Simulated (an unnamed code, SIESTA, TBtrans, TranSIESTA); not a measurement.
# Green-function transport: 2 layers of graphene between Cu(111) leads, 3.35 Å off each face (relaxed at zero bias, lead layers held), part 2 of 5

Which level of theory is enough for the transmission of 2 layers of graphene between Cu(111) leads, 3.35 Å off each face (relaxed at zero bias, lead layers held)? The current runs along the third cell vector; the first and last atoms are layers of the leads.

SIESTA 5.4.2, the unnamed code, TranSIESTA 5.4.2 and TBtrans 5.4.2; PBE, numerical atomic orbitals (DZP), PseudoDojo norm-conserving files converted to PSML; other levels are named step by step (the session's first sound run).

So far, transmission at the Fermi level: step 3 (the same cell by plane waves) 8.0e-4.

In doubt: a PseudoDojo file used here is known to give poor structures and forces, which bears on pressures, cells, forces and phonons.

## (4) One principal layer of the lead

This step: PBE, numerical atomic orbitals (DZP), PseudoDojo norm-conserving files converted to PSML; periodic bulk run (SIESTA 5.4.2).

System of this step: principal layer of the lead. Symmetry: Fm-3m, No. 225, cubic system. The conventional cell has a = 3.640 Å, b = 3.640 Å, c = 3.640 Å, α = 90.00°, β = 90.00°, γ = 90.00°. Cu has 12 Cu at 2.57 Å nearest.

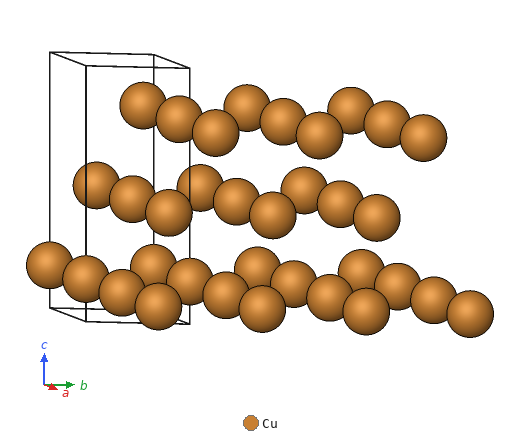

The cell of this step (copper orange). 3×3×1 cells are drawn. Some periodic images of atoms are drawn too.

First the electrode alone: a periodic run of one principal layer, saved for the self-energies. Its Fermi level is the reference for all that follows.

File ELEC.fdf:

```
SystemLabel ELEC
NumberOfAtoms 3
NumberOfSpecies 2
%block ChemicalSpeciesLabel
  1 29 Cu
  2 6 C
%endblock ChemicalSpeciesLabel
LatticeConstant 1.0 Ang
%block LatticeVectors
  2.573869 0.000000 0.000000
  1.286934 2.229036 0.000000
  0.000000 0.000000 6.304665
%endblock LatticeVectors
AtomicCoordinatesFormat Ang
%block AtomicCoordinatesAndAtomicSpecies
  0.000000 0.000000 1.050777 1
  1.286934 0.743012 3.152332 1
  2.573869 1.486024 5.253887 1
%endblock AtomicCoordinatesAndAtomicSpecies
XC.Functional GGA
XC.Authors PBE
PAO.BasisSize DZP
PAO.EnergyShift 0.01 Ry
PAO.SplitNorm 0.15
Mesh.Cutoff 300 Ry
ElectronicTemperature 300 K
Spin non-polarized
MaxSCFIterations 200
SCF.MustConverge true
SCF.DM.Tolerance 0.0001
SCF.H.Tolerance 0.001 eV
SCF.Mixer.Method Pulay
SCF.Mixer.Weight 0.05
SCF.Mixer.History 10
WriteMullikenPop 1
%block kgrid.MonkhorstPack
  10 0 0 0.0
  0 10 0 0.0
  0 0 16 0.0
%endblock kgrid.MonkhorstPack
Diag.ParallelOverK true
TS.HS.Save true
TS.DE.Save true
```

Started as:

```console
$ OMP_NUM_THREADS=1 mpirun -n 8 siesta ELEC.fdf > dzp.lead.out
```

Output:

```text
[set-up: chosen lines alone; mixer, timer, moment and ruler lines and repeats of a warning are left out throughout]
                           *  WELCOME TO SIESTA  *
reinit: Reading from file ELEC.fdf
reinit: System Label: ELEC
Semicore shell(s) with  8 electrons included in the valence for Cu
%block PAO.Basis                 # Define Basis set
# WARNING: This information might be incomplete!
Cu                    5                    # Species label, number of l-shells
 n=3   0   1                         # n, l, Nzeta
   2.152
   1.000
 n=4   0   2                         # n, l, Nzeta
   6.292      4.520
   1.000      1.000
 n=3   1   1                         # n, l, Nzeta
   2.384
   1.000
 n=4   1   1                         # n, l, Nzeta
   6.292
   1.000
 n=3   2   2                         # n, l, Nzeta
   4.057      2.474
   1.000      1.000
C                     2                    # Species label, number of l-shells
 n=2   0   2                         # n, l, Nzeta
   4.484      3.048
   1.000      1.000
 n=2   1   2 P   1                   # n, l, Nzeta, Polarization, NzetaPol
   5.436      3.692
   1.000      1.000
%endblock PAO.Basis
siesta: System type = bulk
initatomlists: Number of atoms, orbitals, and projectors:      3    57    54
redata: Spin configuration                          = none
redata: Mesh Cutoff                                 =   300.0000 Ry
redata: Max. number of SCF Iter                     =      200
Total number of electrons:    57.000000
siesta: k-grid: Number of k-points = 860
Attempting to read DM from file... Failed...
InitMesh: MESH = 24 x 24 x 72 = 41472
InitMesh: Mesh cutoff (required, used) =   300.000   320.398 Ry
[...]
iscf     Eharris(eV)        E_KS(eV)     FreeEng(eV)     dDmax    Ef(eV) dHmax(eV)
   scf:    1   -15344.131937   -15433.377579   -15433.385289  1.852031  3.752233 26.736284
   scf:    2   -15457.492675   -15445.823510   -15445.830769  0.358534  2.918923 22.424273
   scf:    3   -15483.107431   -15474.978180   -15474.980257  1.241837 -0.849146  0.224823
   scf:    4   -15474.995008   -15474.990156   -15474.992374  0.023111 -0.817094  0.262112
   scf:    5   -15474.980132   -15474.987189   -15474.989606  0.070566 -0.986134  0.273293
   scf:    6   -15474.995264   -15474.992287   -15474.994626  0.016340 -0.992355  0.074581
   scf:    7   -15474.987157   -15474.990872   -15474.993134  0.008142 -1.040005  0.177979
   scf:    8   -15474.993247   -15474.992579   -15474.994893  0.005737 -1.014231  0.011071
mix: Pulay -- inversion failed, > SVD [rank/size] 4 / 7
   scf:    9   -15474.992582   -15474.992583   -15474.994900  0.000868 -1.014512  0.002954
   scf:   10   -15474.992582   -15474.992583   -15474.994900  0.000024 -1.014362  0.002208
   scf:   11   -15474.992583   -15474.992583   -15474.994900  0.000024 -1.014256  0.002043
   scf:   12   -15474.992583   -15474.992583   -15474.994900  0.000310 -1.012719  0.000623
   scf:   13   -15474.992583   -15474.992584   -15474.994899  0.000277 -1.013174  0.003967
   scf:   14   -15474.992582   -15474.992583   -15474.994900  0.000167 -1.012782  0.000613
   scf:   15   -15474.992583   -15474.992583   -15474.994900  0.000033 -1.012716  0.000002
SCF Convergence by DM+H criterion
max |DM_out - DM_in|         :     0.0000325305
max |H_out - H_in|      (eV) :     0.0000022250
SCF cycle converged after 15 iterations
[...]
siesta: E_KS(eV) =           -15474.9926
[...]
Max    0.000018    constrained
[...]
siesta: Final energy (eV):
siesta:  Band Struct. =   -2094.296909
siesta:       Kinetic =    7095.382600
siesta:       Hartree =    4651.602925
siesta:         Edftu =       0.000000
siesta:       Eso     =       0.000000
siesta:    Ext. field =       0.000000
siesta:         Exch. =   -1806.920002
siesta:         Corr. =     -95.827488
siesta:     Bulk bias =       0.000000
siesta:   Exch.-corr. =   -1902.747491
siesta:  Ion-electron =  -16525.326271
siesta:       Ion-ion =   -8793.904346
siesta:       Ekinion =       0.000000
siesta: D3 dispersion =       0.000000
siesta:         Total =  -15474.992583
siesta:         Fermi =      -1.012716
[...]
WARNING: BASIS_ENTHALPY and BASIS_HARRIS_ENTHALPY files are deprecated. They will be removed in future releases.
[...]
Mulliken Atomic Populations:
Atom #   charge [q] valence [e]  Species
     1    -0.000000   19.000000  Cu
     2     0.000000   19.000000  Cu
     3    -0.000000   19.000000  Cu
--------------------
 Total     0.000000
[...]
Job completed
Job completed
```

Numbers from this step:

| Quantity | Value |
| --- | --- |
| free energy | -15474.9949 eV |
| Fermi energy | -1.013 eV |
| orbitals | 57 |
| largest coupling past the next principal layer | 0 eV |

SIESTA lists orbital radii in bohr. The longest on the lead's atoms, 6.29 bohr, is 3.33 Å, so two such orbitals overlap up to 6.66 Å; the nearest atoms of layers two apart are 8.54 Å apart. The projectors of the pseudopotentials let the Hamiltonian reach a little farther than the overlap.

A principal layer may touch only the next one. The stored Hamiltonian has no element past the next layer.

## (5) The junction at zero bias, case PBE, DZP

This step: PBE, numerical atomic orbitals (DZP), PseudoDojo norm-conserving files converted to PSML; open system by non-equilibrium Green functions (TranSIESTA 5.4.2).

System of this step: 2 layers of graphene between Cu(111) leads, 3.35 Å off each face as built, then relaxed. The cell holds 18 atoms: 14 Cu and 4 C. Its edges and angles: a = 2.574 Å, b = 2.574 Å, c = 37.350 Å, α = 90.0°, β = 90.0°, γ = 60.0°. Regions: left electrode layer, 3 atoms (3 Cu); scattering region, 12 atoms (8 Cu and 4 C); right electrode layer, 3 atoms (3 Cu). The structure's axis is c.

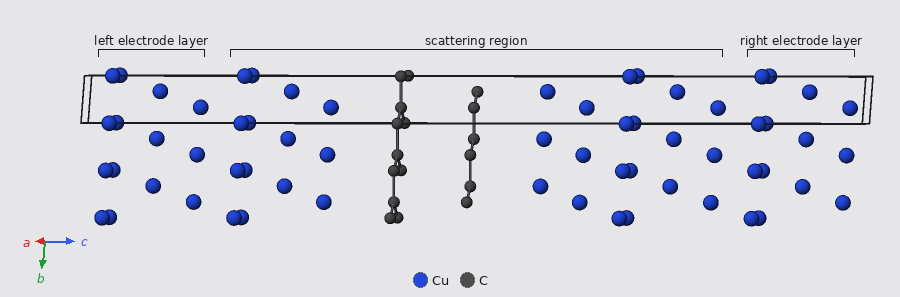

The cell of this step (copper blue, carbon dark grey). Bonds to atoms that aren't drawn are left out. 1×3×1 cells are drawn. Some periodic images of atoms are drawn too.

Now the junction itself. A periodic cycle gives a start, then the density is found from Green functions with open boundaries, summed on a complex contour that starts below the deepest valence shell.

File DEV.fdf:

```
SystemLabel DEV
NumberOfAtoms 18
NumberOfSpecies 2
%block ChemicalSpeciesLabel
  1 29 Cu
  2 6 C
%endblock ChemicalSpeciesLabel
LatticeConstant 1.0 Ang
%block LatticeVectors
  2.573869 0.000000 0.000000
  1.286934 2.229036 0.000000
  0.000000 0.000000 37.350215
%endblock LatticeVectors
AtomicCoordinatesFormat Ang
%block AtomicCoordinatesAndAtomicSpecies
  0.000000 0.000000 1.050777 1
  1.286934 0.743012 3.152332 1
  2.573869 1.486024 5.253887 1
  -0.000037 -0.000002 7.360303 1
  1.286852 0.742957 9.429787 1
  2.572601 1.485295 11.483334 1
  2.573850 1.486004 14.829803 2
  -0.000021 -0.000021 14.826958 2
  1.286950 0.743022 18.312243 2
  2.573885 1.486034 18.313017 2
  1.285355 0.742094 21.666719 1
  2.574244 1.486231 23.714092 1
  0.001858 0.001064 25.777846 1
  1.287611 0.743914 27.872497 1
  2.573875 1.486019 29.985152 1
  0.000000 0.000000 32.096327 1
  1.286934 0.743012 34.197882 1
  2.573869 1.486024 36.299437 1
%endblock AtomicCoordinatesAndAtomicSpecies
XC.Functional GGA
XC.Authors PBE
PAO.BasisSize DZP
PAO.EnergyShift 0.01 Ry
PAO.SplitNorm 0.15
Mesh.Cutoff 300 Ry
ElectronicTemperature 300 K
Spin non-polarized
MaxSCFIterations 200
SCF.MustConverge true
SCF.DM.Tolerance 0.002
SCF.H.Tolerance 0.03 eV
TS.SCF.DM.Tolerance 0.0001
TS.SCF.H.Tolerance 2.205e-04 Ry
SCF.Mixer.Method Pulay
SCF.Mixer.Weight 0.05
SCF.Mixer.History 10
WriteMullikenPop 1
%block kgrid.MonkhorstPack
  10 0 0 0.0
  0 10 0 0.0
  0 0 2 0.0
%endblock kgrid.MonkhorstPack
%block TS.Elecs
  Left
  Right
%endblock TS.Elecs
%block TS.Elec.Left
  HS ELEC.TSHS
  DM-init bulk
  chemical-potential Left
  semi-inf-direction -A3
  electrode-position 1
  bulk true
  Eta 0.0001 eV
  Out-of-core true
  tbt.Out-of-core false
%endblock TS.Elec.Left
%block TS.Elec.Right
  HS ELEC.TSHS
  DM-init bulk
  chemical-potential Right
  semi-inf-direction +A3
  electrode-position end -1
  bulk true
  Eta 0.0001 eV
  Out-of-core true
  tbt.Out-of-core false
%endblock TS.Elec.Right
%block TS.ChemPots
  Left
  Right
%endblock TS.ChemPots
%block TS.ChemPot.Left
  mu V/2
  contour.eq
    begin
      C-Left
      T-Left
    end
%endblock TS.ChemPot.Left
%block TS.Contour.C-Left
  part circle
  from -130.0 eV + V/2 to -10 kT + V/2
  points 40
  method g-legendre
%endblock TS.Contour.C-Left
%block TS.Contour.T-Left
  part tail
  from prev to inf
  points 10
  method g-fermi
%endblock TS.Contour.T-Left
%block TS.ChemPot.Right
  mu -V/2
  contour.eq
    begin
      C-Right
      T-Right
    end
%endblock TS.ChemPot.Right
%block TS.Contour.C-Right
  part circle
  from -130.0 eV - V/2 to -10 kT - V/2
  points 40
  method g-legendre
%endblock TS.Contour.C-Right
%block TS.Contour.T-Right
  part tail
  from prev to inf
  points 10
  method g-fermi
%endblock TS.Contour.T-Right
TS.Elecs.Neglect.Principal true
TS.Contours.Eq.Pole 2.5 eV
%block TS.Contours.nEq
  neq
%endblock TS.Contours.nEq
%block TS.Contour.nEq.neq
  part line
  from -|V|/2 - 5 kT to |V|/2 + 5 kT
  delta 0.02 eV
  method mid-rule
%endblock TS.Contour.nEq.neq
Diag.ParallelOverK true
SaveElectrostaticPotential true
DM.UseSaveDM true
SolutionMethod transiesta
TS.Voltage 0 eV
TS.SCF.dQ.Converge false
TS.Contours.nEq.Eta 0.005 eV
```

Started as:

```console
$ OMP_NUM_THREADS=1 mpirun -n 8 siesta DEV.fdf > dzp.scf0.out
```

Output:

```text
[set-up: chosen lines alone; mixer, timer, moment and ruler lines and repeats of a warning are left out throughout]
                           *  WELCOME TO SIESTA  *
reinit: Reading from file DEV.fdf
reinit: System Label: DEV
Semicore shell(s) with  8 electrons included in the valence for Cu
# WARNING: This information might be incomplete!
siesta: System type = bulk
initatomlists: Number of atoms, orbitals, and projectors:     18   318   284
redata: Spin configuration                          = none
redata: Mesh Cutoff                                 =   300.0000 Ry
redata: Max. number of SCF Iter                     =      200
Total number of electrons:   282.000000
siesta: k-grid: Number of k-points = 116
Electrode: Left has very few k-points in the semi-infinite direction, at least 20 is recommended.
ts: Voltage                                         =    0.0000 Volts
ts: Electronic temperature                          =  300.000000 K
ts: Solution method                                 =    BTD
ts:           >> Electrodes <<
ts: >> Left
ts:   Semi-infinite direction for electrode         = negative wrt. E3
ts:   Chemical shift                                =    0.000000 eV
ts:   Electronic temperature                        =  300.000000 K
ts:   Bulk H, S in electrode region                 =    T
ts: >> Right
ts:   Semi-infinite direction for electrode         = positive wrt. E3
ts:   Chemical shift                                =    0.000000 eV
ts:   Electronic temperature                        =  300.000000 K
ts:   Bulk H, S in electrode region                 =    T
ts:            >> Residual contour <<
ts:    Number of poles                              =   16
ts:          >> Equilibrium contour <<
 Left principal cell is perfect!
 Right principal cell is perfect!
Attempting to read DM, EDM from TSDE file... Failed...
Attempting to read DM from file... Failed...
transiesta: Initialization run using siesta
InitMesh: MESH = 24 x 24 x 400 = 230400
InitMesh: Mesh cutoff (required, used) =   300.000   316.983 Ry
[...]
iscf     Eharris(eV)        E_KS(eV)     FreeEng(eV)     dDmax    Ef(eV) dHmax(eV)
   scf:    1   -61264.182141   -69018.766412   -69018.868749  2.460644  3.267053**********
   scf:    2   439963.434007    85150.319313    85150.307132 42.651600 28.133477**********
   scf:    3  -100878.296515   -69106.349780   -69106.370452 43.066748  2.648578**********
   scf:    4   -72248.768661   -72715.011729   -72715.035070  0.811027  2.261275 63.458578
   scf:    5   -72266.059946   -72623.433796   -72623.456250  0.212611  1.988696244.747932
   scf:    6   -72744.808806   -72721.610446   -72721.635750  0.074700  1.875765189.403741
   scf:    7   -72794.310082   -72798.875254   -72798.896116  0.247050  0.811513 42.830237
   scf:    8   -72820.756281   -72820.613931   -72820.638114  0.175662  0.309857 47.435903
   scf:    9   -72836.478590   -72844.434271   -72844.452471  0.230846 -0.325520 70.239599
   scf:   10   -72857.484734   -72863.659695   -72863.673851  0.263712 -1.775908 31.085885
   scf:   11   -72871.002440   -72868.342218   -72868.352951  0.108227 -2.292900 20.355490
   scf:   12   -72870.109076   -72869.430359   -72869.440207  0.016599 -2.378305  9.734629
[... 37 further cycles ...]
ts-scf:   18   -81604.705297   -81608.815422   -81608.815422  0.071056 -2.622420  2.654749
ts-q:         D        E1        C1        E2        C2         dQ
ts-q:   167.788    56.763     0.216    56.763     0.231 -0.140E-02
ts-scf:   19   -81610.049353   -81609.483996   -81609.483996  0.023988 -2.622420  1.327824
ts-q:   167.791    56.763     0.227    56.763     0.199 -0.201E-01
ts-scf:   20   -81608.717636   -81609.135338   -81609.135338  0.013069 -2.622420  1.205380
ts-q:   167.789    56.763     0.225    56.763     0.215 -0.759E-02
ts-scf:   21   -81609.585564   -81609.360658   -81609.360658  0.006681 -2.622420  0.116234
ts-q:   167.788    56.763     0.226    56.763     0.209 -0.137E-01
ts-scf:   22   -81609.195676   -81609.281986   -81609.281986  0.002400 -2.622420  0.570198
ts-q:   167.788    56.763     0.225    56.763     0.205 -0.180E-01
ts-scf:   23   -81609.131386   -81609.208705   -81609.208705  0.001207 -2.622420  0.835399
ts-q:   167.788    56.763     0.226    56.763     0.207 -0.148E-01
ts-scf:   24   -81609.298428   -81609.252355   -81609.252355  0.001170 -2.622420  0.725228
ts-q:   167.788    56.763     0.225    56.763     0.215 -0.813E-02
ts-scf:   25   -81609.458223   -81609.353524   -81609.353524  0.003027 -2.622420  0.209038
ts-q:   167.788    56.763     0.225    56.763     0.218 -0.508E-02
ts-scf:   26   -81609.434649   -81609.392805   -81609.392805  0.001244 -2.622420  0.014460
ts-q:   167.788    56.763     0.225    56.763     0.218 -0.476E-02
ts-scf:   27   -81609.408426   -81609.400461   -81609.400461  0.000095 -2.622420  0.023620
ts-q:   167.788    56.763     0.225    56.763     0.218 -0.501E-02
ts-scf:   28   -81609.405838   -81609.403273   -81609.403273  0.000138 -2.622420  0.003703
ts-q:   167.788    56.763     0.226    56.763     0.218 -0.491E-02
ts-scf:   29   -81609.417101   -81609.410136   -81609.410136  0.000064 -2.622420  0.002852
SCF Convergence by DM+H criterion
max |DM_out - DM_in|         :     0.0000641940
max |H_out - H_in|      (eV) :     0.0028519937
     Q(TS) - Q(dev)          :    -0.0049050970
SCF cycle converged after 29 iterations
[...]
siesta: E_KS(eV) =           -72869.8697
[...]
Max    0.804886    constrained
[...]
Max    0.804886    constrained
[...]
transiesta: Charge distribution, target =    282.00000
Total charge                  [Q]  :    281.99509
Device                        [D]  :    167.78840
Left                          [E1] :    56.76342
Left                 / device [C1] :     0.22555
Right                         [E2] :    56.76342
Right                / device [C2] :     0.21773
Other                         [O]  :      0.23658
Excess charge                [dQ]  : -4.90510E-03
[...]
siesta: Final energy (eV):
siesta:  Band Struct. =  -10388.427885
siesta:       Kinetic =   33550.377353
siesta:       Hartree =  116946.554868
siesta:         Edftu =       0.000000
siesta:       Eso     =       0.000000
siesta:    Ext. field =       0.000000
siesta:         Exch. =   -8641.063345
siesta:         Corr. =    -466.716086
siesta:     Bulk bias =       0.000000
siesta:   Exch.-corr. =   -9107.779431
siesta:  Ion-electron = -268401.218214
siesta:       Ion-ion =   54142.195753
siesta:       Ekinion =       0.000000
siesta: D3 dispersion =       0.000000
siesta:         Total =  -72869.869671
ts:         E-dN  =       0.000000
ts:     Band Stru =   -6011.131413
ts:       Kinetic =   19362.837541
ts:      Ion-elec = -262953.218867
ts:         Total =  -81609.410136
siesta:         Fermi =      -2.622420
siesta: Atomic forces (eV/Ang):
siesta:      1    0.000000    0.000000   -0.002674
siesta:      2    0.000010   -0.000004    0.073593
siesta:      3    0.000404   -0.000011   -0.247671
siesta:      4   -0.000407   -0.000001    0.407541
siesta:      5    0.001283    0.000921   -0.012998
siesta:      6    0.006528    0.003742    0.002767
siesta:      7   -0.000466   -0.000251   -0.038230
siesta:      8    0.000405    0.000221   -0.046767
siesta:      9   -0.000271   -0.000175    0.031600
siesta:     10    0.000222    0.000144    0.044830
siesta:     11   -0.002799   -0.001670    0.001793
siesta:     12    0.001390    0.000798    0.040865
siesta:     13   -0.000466   -0.000169    0.013734
siesta:     14   -0.000951   -0.001324    0.012434
siesta:     15    0.000104    0.000078   -0.804886
siesta:     16    0.000000    0.000092    0.733451
siesta:     17   -0.000016   -0.000020   -0.181182
siesta:     18    0.000001   -0.000000    0.003000
siesta: ----------------------------------------
siesta:    Tot    0.004970    0.002371    0.031201
[...]
WARNING: BASIS_ENTHALPY and BASIS_HARRIS_ENTHALPY files are deprecated. They will be removed in future releases.
[...]
Mulliken Atomic Populations:
Atom #   charge [q] valence [e]  Species
     1    -0.000000   19.000000  Cu
     2    -0.000494   19.000494  Cu
     3     0.006011   18.993989  Cu
     4    -0.007534   19.007534  Cu
     5    -0.069265   19.069265  Cu
     6     0.038411   18.961589  Cu
     7     0.012967    3.987033  C
     8     0.021807    3.978193  C
     9     0.010191    3.989809  C
    10     0.024552    3.975448  C
    11     0.031734   18.968266  Cu
    12    -0.064128   19.064128  Cu
    13    -0.001886   19.001886  Cu
    14     0.002731   18.997269  Cu
    15    -0.009616   19.009616  Cu
    16     0.010743   18.989257  Cu
    17    -0.001318   19.001318  Cu
    18    -0.000000   19.000000  Cu
--------------------
 Total     0.004905
[...]
Job completed
Job completed
```

Hardware: 8 MPI ranks.

Numbers from this step:

```
orbitals                         : 318
excess charge of the open region : -0.00491 e
```

(Part 2 of 5 ends here.)

[Logs are printed without paths, hosts, clocks, repeated set-up lines and the standing remarks that a program may print on its own settings, such as how far it seeks lower states.]

[Hosts, paths, dates, database ids (printed as entryN), source tags and the programs' standing remarks are cut or masked in the printed files.]

[The hand estimate by Mott's formula is printed only where it lies within 25 % of the full integral.]
